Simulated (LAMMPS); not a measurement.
# Quenching a melt: amorphous silicon

100 atoms are held at 2500 K as a melt and then, over the shaded 3.6 ps, cooled to 700 K at 500 K/ps at fixed volume, with the EDIP potential (1998) in LAMMPS; the cell has 2.26 g/cm³. The cell is annealed at 700 K afterwards. Dots are single snapshots, and so few atoms make the temperature jump about.

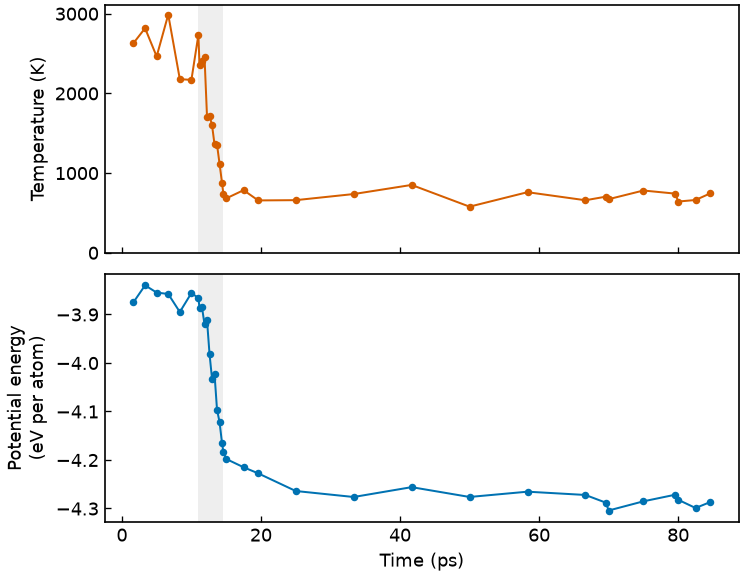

From the melt to the end the potential energy falls by 0.41 eV per atom. Atoms that swing about fixed places lose 3/2 k_B of it for each kelvin, 0.23 eV from the mean 2506 K of the melt to 708 K; the other 0.18 eV goes with the change of structure, and with the wider swings of a melt. 500 K/ps is 5 × 10¹⁴ K/s, far faster than a laboratory can cool a melt.

Values given without a source come from calculations.

The run (LAMMPS, preparing the cell, Si, 100 atoms) took 19 s on 1 thread of Intel Xeon at 2.80GHz (Skylake/Cascade Lake), shared host.
